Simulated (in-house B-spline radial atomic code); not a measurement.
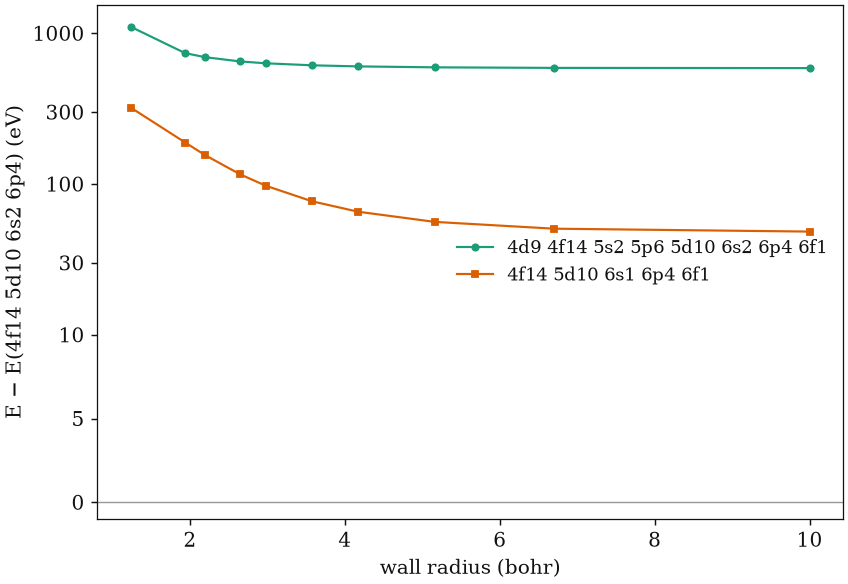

The francium ion Fr³⁺ in the configuration [Xe] 4f14 5d10 6s2 6p4. It is put inside a hard spherical wall of varying radius. Method: scalar-relativistic (spin-free one-electron X2C) PBE, spherical fractional occupations, Fermi nucleus, hard spherical wall, basis-set limit; computed with an in-house B-spline radial code. The runs are spin-unpolarised. The plot shows the energy of other fillings against the starting one at the same radius, on a scale that is linear within ±10 eV and logarithmic beyond.

### Which of the fillings is lower at each radius?

Against 4f14 5d10 6s2 6p4: 4d9 4f14 5s2 5p6 5d10 6s2 6p4 6f1 lies 587.4 eV above it at 10 bohr and never crosses it, ending at 1102 eV at 1.24 bohr; 4f14 5d10 6s1 6p4 6f1 lies 48.4 eV above it at 10 bohr and never crosses it, ending at 320.4 eV at 1.24 bohr. At the tightest wall the lowest of the fillings run is 4f14 5d10 6s2 6p4; others weren't tried.

Cost: 30 timed runs behind this took 0.07 to 0.11 s of wall time each (median 0.08 s), on one thread (processor not recorded).
